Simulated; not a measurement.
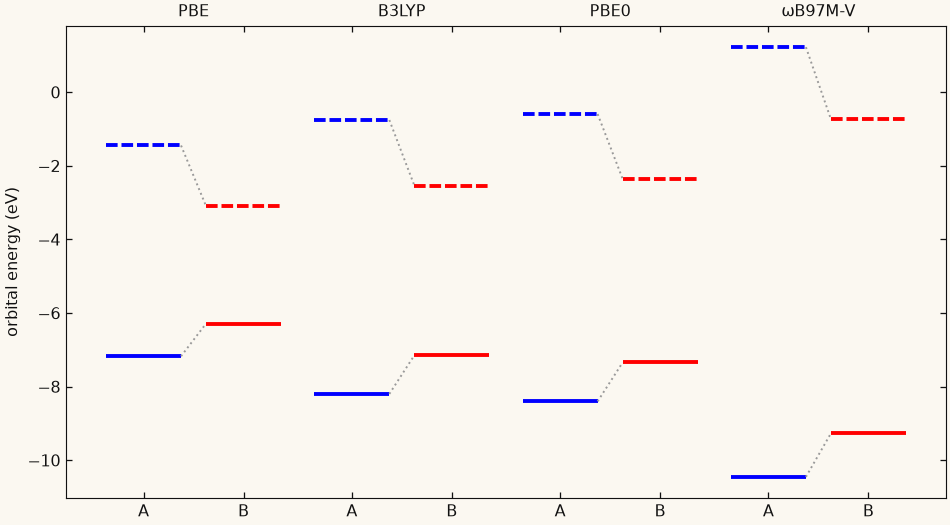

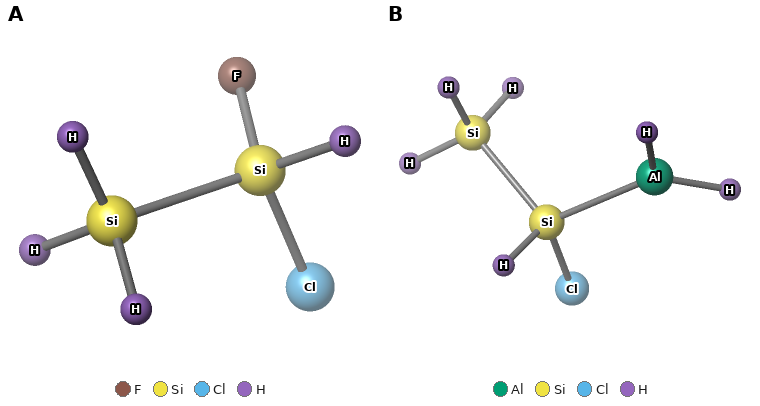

One change: A, Si₂H₄ClF (SMILES F[Si@@H]([SiH3])Cl), becomes B, AlSi₂H₆Cl (SMILES [AlH2][Si@@H]([SiH3])Cl). F on Si is replaced by AlH₂. HOMO (solid) and LUMO (dashed) computed in def2-TZVPP at PBE0-D4/def2-TZVP geometries, both minima by their frequencies, gas phase. Empty levels above zero depend strongly on the basis.

Q: What does the change do to HOMO and LUMO?

A: PBE: the HOMO rises by 0.89 eV, the LUMO falls by 1.65 eV, and the separation goes from 5.72 to 3.19 eV. B3LYP: the HOMO rises by 1.05 eV, the LUMO falls by 1.78 eV, and the separation goes from 7.44 to 4.61 eV. PBE0: the HOMO rises by 1.06 eV, the LUMO falls by 1.76 eV, and the separation goes from 7.81 to 4.99 eV. ωB97M-V: the HOMO rises by 1.18 eV, the LUMO falls by 1.96 eV, and the separation goes from 11.68 to 8.53 eV.

Q: Do the functionals agree on the effect?

A: They agree on the direction for both levels; the HOMO shift lies between 0.89 and 1.18 eV and the LUMO shift between −1.96 and −1.65 eV, while the separations themselves differ by up to 6.0 eV between functionals.
